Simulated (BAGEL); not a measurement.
**UHF/STO-3G (density fitting with qzvpp-jkfit) run of GeNH4O (SMILES [NH][GeH2][OH])**

What is the vertical electron affinity of GeNH4O at UHF/STO-3G (density fitting with qzvpp-jkfit)? 

The results are computed with BAGEL 1.2.2.

3 further runs of the same task are left out: 2 that didn't finish, 1 set aside as unsound or not needed. Runs told in other sessions of the task aren't counted.

## 1. Starting point

GeNH4O has 7 atoms, charge 0, and is taken as a doublet. SMILES: `[NH][GeH2][OH]`. The shape is that of a PBE0-D4/def2-TZVP optimisation. This is one conformer, not always the lowest.

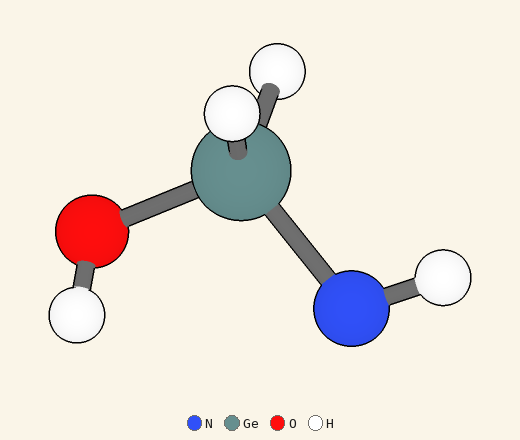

Viewed from a chosen angle; nitrogen blue, germanium teal, oxygen red, hydrogen white.

## 2. The energy at UHF/STO-3G (density fitting with qzvpp-jkfit)

The input, job.json:

```json
{ "bagel": [

{
  "title": "molecule",
  "basis": "sto-3g",
  "df_basis": "qzvpp-jkfit",
  "angstrom": true,
  "geometry": [
    { "atom": "N", "xyz": [   -1.180000,   -0.629600,   -0.704300 ] },
    { "atom": "Ge", "xyz": [    0.091800,    0.357900,    0.227300 ] },
    { "atom": "O", "xyz": [    1.488100,   -0.708500,    0.454200 ] },
    { "atom": "H", "xyz": [   -2.073700,   -0.127300,   -0.724700 ] },
    { "atom": "H", "xyz": [    0.468500,    1.575300,   -0.644200 ] },
    { "atom": "H", "xyz": [   -0.348300,    0.758200,    1.642900 ] },
    { "atom": "H", "xyz": [    1.614800,   -1.294000,   -0.296700 ] }
  ]
},
{
  "title": "uhf",
  "nopen": 1
},
{
  "title": "print",
  "file": "orbitals.molden",
  "orbitals": true
}

]}
```

On the command line:

```
$ BAGEL_NUM_THREADS=1 BAGEL job.json > job.out
```

The log of the run:

```text
* using 1 threads per process

  ===============================================================
  ===============================================================

  *** Geometry ***

  { "atom" : "N", "xyz" : [     -2.229877,     -1.189772,     -1.330934 ] },
  { "atom" : "Ge", "xyz" : [      0.173477,      0.676333,      0.429535 ] },
  { "atom" : "O", "xyz" : [      2.812101,     -1.338871,      0.858314 ] },
  { "atom" : "H", "xyz" : [     -3.918725,     -0.240562,     -1.369485 ] },
  { "atom" : "H", "xyz" : [      0.885337,      2.976886,     -1.217362 ] },
  { "atom" : "H", "xyz" : [     -0.658192,      1.432790,      3.104631 ] },
  { "atom" : "H", "xyz" : [      3.051530,     -2.445306,     -0.560682 ] },

  Number of auxiliary basis functions:      492

  Since a DF basis is specified, we compute 2- and 3-index integrals:
    o Being stored without compression. Storage requirement is 0.004 GB

  Number of basis functions:       32
  Number of electrons      :       51

    * METHOD: MOLECULE                             0.17

  *** Open-shell HF ***

  === Nuclear Repulsion ===
   203.9485575824

      * DIIS with orbital gradients will be used.

  === UHF iteration (sto-3g) ===
      0      -2181.55163545          0.02892675           0.06
      1      -2181.63269493          0.00726258           0.06
      2      -2181.63885836          0.00184486           0.06
      3      -2181.63945605          0.00054996           0.06
      4      -2181.63963166          0.00008901           0.06
      5      -2181.63966757          0.00004182           0.06
      6      -2181.63968722          0.00001929           0.06
      7      -2181.63969179          0.00001310           0.06
      8      -2181.63969363          0.00000789           0.06
      9      -2181.63969366          0.00000543           0.05
     10      -2181.63969367          0.00000246           0.05
     11      -2181.63969372          0.00000054           0.05
     12      -2181.63969374          0.00000024           0.05
     13      -2181.63969375          0.00000010           0.06
     14      -2181.63969375          0.00000005           0.06
     15      -2181.63969376          0.00000002           0.06
     16      -2181.63969376          0.00000001           0.06
     17      -2181.63969376          0.00000001           0.06
    * SCF iteration converged.

    * S^2 (UHF) is 0.7599

    * Permanent dipole moment:
           (    0.404852,    -0.607515,     0.136012) a.u.

    * METHOD: UHF                                  1.13

    * METHOD: PRINT                                0.00

  ===============================================================
```

Run time: 1.5 s. Hardware: 1 thread of Arm Neoverse V2, shared host; peak memory 0.083 GiB.

## 3. The singlet anion, same level

The input, hf.json:

```json
{ "bagel" : [

{
  "title" : "molecule",
  "basis" : "sto-3g",
  "df_basis" : "qzvpp-jkfit",
  "angstrom" : "true",
  "geometry" : [
    { "atom" : "N", "xyz" : [      -1.180000,      -0.629600,      -0.704300 ] },
    { "atom" : "Ge", "xyz" : [       0.091800,       0.357900,       0.227300 ] },
    { "atom" : "O", "xyz" : [       1.488100,      -0.708500,       0.454200 ] },
    { "atom" : "H", "xyz" : [      -2.073700,      -0.127300,      -0.724700 ] },
    { "atom" : "H", "xyz" : [       0.468500,       1.575300,      -0.644200 ] },
    { "atom" : "H", "xyz" : [      -0.348300,       0.758200,       1.642900 ] },
    { "atom" : "H", "xyz" : [       1.614800,      -1.294000,      -0.296700 ] }
  ]
},

{ "title" : "hf", "charge" : -1 },

{ "title" : "print", "file" : "orbitals.molden", "orbitals" : "true" }

]}
```

On the command line:

```
$ BAGEL_NUM_THREADS=1 BAGEL hf.json > hf.out
```

The log of the run:

```text
* using 1 threads per process

  ===============================================================
  ===============================================================

  *** Geometry ***

  { "atom" : "N", "xyz" : [     -2.229877,     -1.189772,     -1.330934 ] },
  { "atom" : "Ge", "xyz" : [      0.173477,      0.676333,      0.429535 ] },
  { "atom" : "O", "xyz" : [      2.812101,     -1.338871,      0.858314 ] },
  { "atom" : "H", "xyz" : [     -3.918725,     -0.240562,     -1.369485 ] },
  { "atom" : "H", "xyz" : [      0.885337,      2.976886,     -1.217362 ] },
  { "atom" : "H", "xyz" : [     -0.658192,      1.432790,      3.104631 ] },
  { "atom" : "H", "xyz" : [      3.051530,     -2.445306,     -0.560682 ] },

  Number of auxiliary basis functions:      492

  Since a DF basis is specified, we compute 2- and 3-index integrals:
    o Being stored without compression. Storage requirement is 0.004 GB

  Number of basis functions:       32
  Number of electrons      :       51

    * METHOD: MOLECULE                             0.17

  *** RHF ***

  === Nuclear Repulsion ===
   203.9485575824

      * DIIS with orbital gradients will be used.

  === RHF iteration (sto-3g) ===
      0      -2181.23700909          0.02197132           0.03
      1      -2181.39988064          0.00691902           0.03
      2      -2181.42036004          0.00138912           0.03
      3      -2181.42168297          0.00040320           0.03
      4      -2181.42185339          0.00011994           0.03
      5      -2181.42187137          0.00001944           0.03
      6      -2181.42187181          0.00000653           0.03
      7      -2181.42187186          0.00000112           0.03
      8      -2181.42187186          0.00000023           0.03
      9      -2181.42187186          0.00000007           0.03
     10      -2181.42187186          0.00000002           0.03
     11      -2181.42187186          0.00000001           0.03
    * SCF iteration converged.

    * Permanent dipole moment:
           (   -1.261495,    -0.964376,    -0.684565) a.u.

    * METHOD: HF                                   0.45

    * METHOD: PRINT                                0.00

  ===============================================================
```

Run time: 0.78 s. Hardware: 1 thread of Arm Neoverse V2, shared host; peak memory 0.083 GiB.

## 4. Summary of results

Level: UHF/STO-3G (density fitting with qzvpp-jkfit).

| quantity | value |
| --- | --- |
| doublet GeNH4O: total energy | -2181.63969 Eh |
| doublet GeNH4O: dipole moment | 1.89 D |
| doublet GeNH4O: ⟨S²⟩ | 0.760 |
| singlet anion: total energy | -2181.42187 Eh |
| singlet anion: HOMO energy | 3.22 eV |
| singlet anion: LUMO energy | 18.45 eV |
| singlet anion: HOMO–LUMO gap (to an unbound level, set by the basis) | 15.23 eV |
| vertical electron affinity (to the singlet anion) | -5.927 eV |

What this shows: The anion lies 5.93 eV (137 kcal/mol) above the neutral: the electron isn't bound at this level, and such a value depends on the basis. Without diffuse functions anions come out too high. Hartree–Fock misses the correlation that binds many anions. In a minimal basis such a difference can be off by several eV, whatever the method. The HOMO (singlet anion) lies at positive energy, 3.22 eV: the electron is unbound at this level or held by a compact basis; values depend on the basis.
